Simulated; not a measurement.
ClH3SSi···H2O

```xyz
9

Si    0.6119    0.2839   -0.2285
O    -0.7250   -0.0932    2.3422
H    -1.5288    0.4374    2.3810
Cl    1.5123    0.3114   -2.1020
H    -0.8131    0.6372   -0.4227
H     0.8794   -1.0595    0.3317
S     1.4621    1.8543    0.9822
H     2.6896    1.2930    1.0458
H    -0.0313    0.5304    2.6006
```

Method: RKS PBE0/def2-SVP.

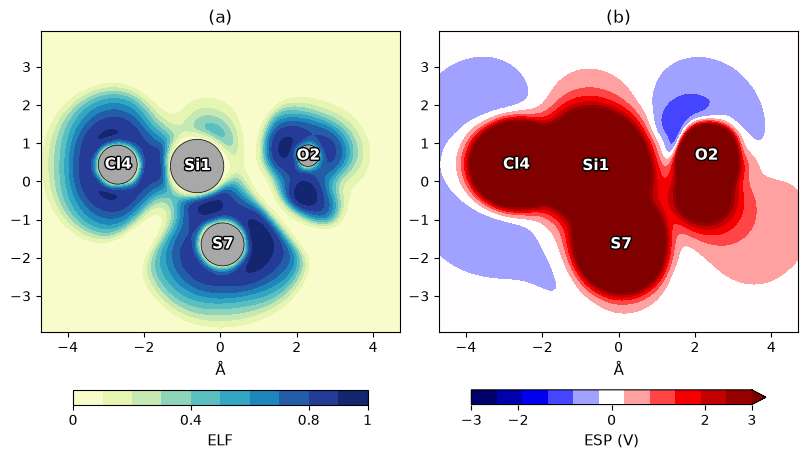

Figure 1. (a) electron localisation function; (b) electrostatic potential on the plane of atoms Cl4, Si1 and S7. Grey discs cover the atomic cores in the ELF map.

Q: Interpret the plot.

A:
- The section cuts through Si, O, Cl and S sites.
- Si1···O2 (2.92 Å): the ELF is about 0.05 at the midpoint.
- Si–Cl (2.08 Å): the ELF peaks at about 0.90 between the atoms, as expected for a polar covalent bond.
- Si–S (2.16 Å): the ELF peaks at about 0.95 between the atoms (localised, covalent bonding).
- The ELF also peaks beside S7 and Cl4, away from the bonds: lone-pair regions.
- Outside the dense part of the complex the potential is most negative (−1.4 V) near O2.

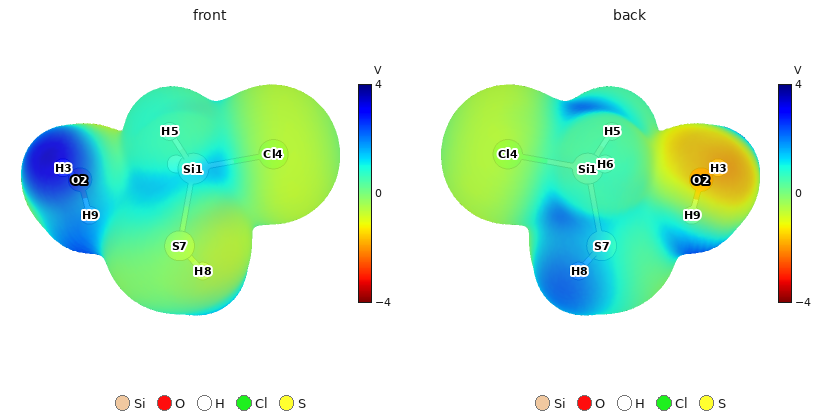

Figure 2. The molecular electrostatic potential painted on the density surface at 0.004 e/bohr³, seen from the front and from behind; red is negative and blue positive.

Q: Which sites attract a positive test charge, and which a negative one?

A: A positive charge is drawn to the negative regions and a negative charge to the positive ones. The most negative region (about −1.7 V, or −39 kcal/mol for a unit charge) lies over O2, the most positive (about +3.1 V, or +71 kcal/mol for a unit charge) over H3. O2 is a likely acceptor of a hydrogen bond.

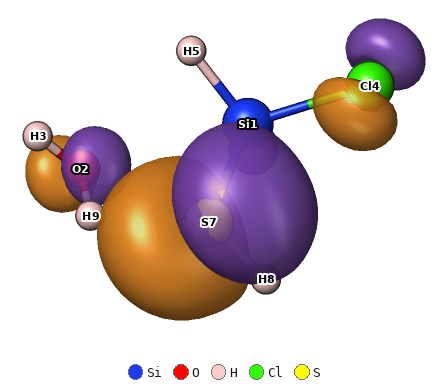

Figure 3. The HOMO at ±0.1 Å⁻³ᐟ² (orange and purple are the two phases), seen at a tilt.

Q: What is the character of this orbital?

A: By Hirshfeld shares it lies mainly on S7 (about 75 %), Cl4 (about 5 %) and O2 (about 5 %); largely a lone pair of S7. Its energy is −7.75 eV.

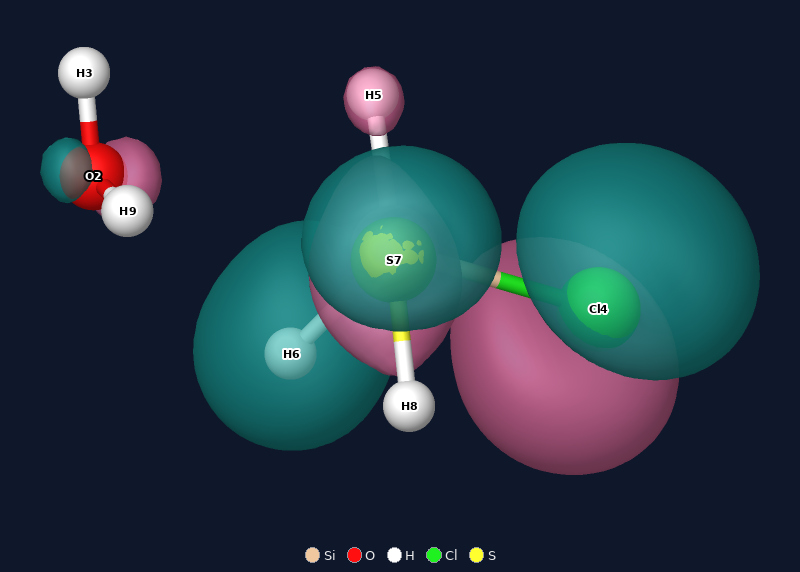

Figure 4. The HOMO−1 at ±0.1 Å⁻³ᐟ² (teal and pink are the two phases), seen at an oblique angle.

Q: Where does this orbital lie, and at what energy?

A: Its weight (Hirshfeld) is mainly on Cl4 (about 60 %), S7 (about 10 %), Si1 (about 10 %) and H6 (about 10 %). Its energy is −8.67 eV.

A run of the PBE0/def2-SVP relaxation behind this (9 atoms in its input) took 29 s of wall time on 2 threads of Arm Neoverse V2, with a peak memory of 0.19 GiB. Command: `dft run input.yaml --threads 2 --pin off --max-ram 3072MiB --backend cpu --events-out ev --progress --plain --runs-dir out`. The host was shared, so the time is rough. The program was a development build.
